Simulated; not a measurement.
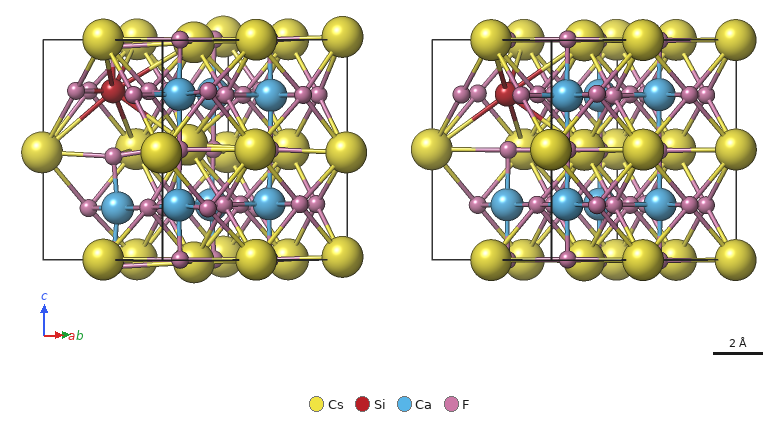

Two geometries of a defect cell of composition Cs$_{8}$SiCa$_{7}$F$_{24}$, drawn at one scale. One is the start of a relaxation, the other its converged end. A ball-and-stick model of the cell of the calculation (origin shifted), seen from a free direction.

Level of theory: DFT, PBEsol, PAW, plane waves. (plane-wave cutoff 420 eV; k-point mesh 1 × 1 × 1; mesh shifted by (0.25, 0.25, 0.25); no spin polarisation; atoms relaxed in a fixed cell; force threshold 0.03 eV/Å; at most 80 steps)

**Which geometry has the lower energy?**

The left one is the relaxed one. The largest move is that of a Cs atom, 0.39 Å along [−1 −1 1]. Largest moves by element: Cs 0.39 Å, F 0.36 Å, Si 0.26 Å, Ca 0.16 Å. The cell stays as it was. Among the contacts that change: F–Si 2.239 → 1.801 Å, F–Si 2.243 → 2.674 Å, F–Si 2.277 → 2.676 Å, Cs–F 3.132 → 3.482 Å. Among the angles between lasting bonds that change: Cs–F–Cs 179.9° → 165.3°, Cs–F–Cs 179.8° → 165.6°, Cs–F–Cs 179.2° → 165.6°. After 14 geometry steps the energy has fallen by 0.638 eV per cell of the calculation. Largest force component: 0.47 eV/Å at the start, 0.013 eV/Å at the end.

Run time: the PBEsol relaxation behind this (40 atoms in its input) took 69 s (wall time) on 7 threads of Arm Neoverse V2. Command: `dft run in.yaml --threads 7 --pin off --max-ram 13300MiB --runs-dir r --events-out ev --progress --plain`. The host was shared, so the time is rough. The program was a development build.
